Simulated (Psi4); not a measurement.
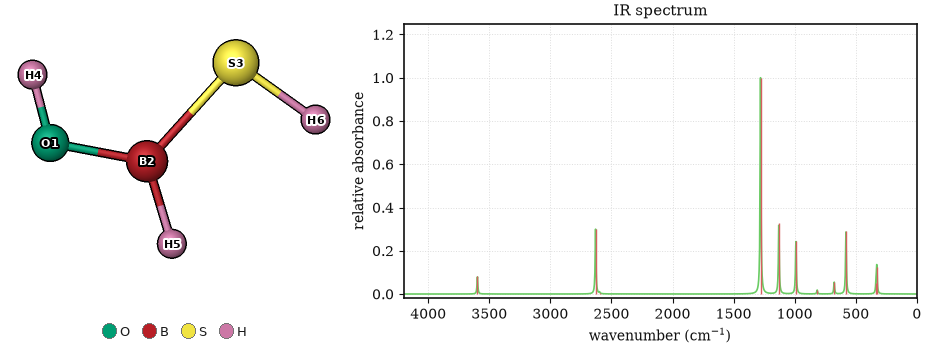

Infrared spectrum of BH₃SO, SMILES OBS. Unscaled harmonic wavenumbers and double-harmonic intensities, BLYP/6-31+G(d) (dispersion D4) in Psi4 1.11, at a geometry relaxed at this level, isolated molecule. Lorentzian lines of 8 cm⁻¹ full width. Close modes add up in the curve.

**Which lines are the most intense?**

1279.6 cm⁻¹ (365.2 km/mol), 1129.9 cm⁻¹ (120.4 km/mol) and 2630.0 cm⁻¹ (109.4 km/mol).

**Which is the highest mode?**

3597.1 cm⁻¹ (29.7 km/mol).

Note: double-zeta basis.

Timing: the Psi4 run behind this (6 atoms in its input) took 2.1 min of wall time on one thread of Intel Xeon Platinum 8488C (Sapphire Rapids). The host was shared, so the time is rough.
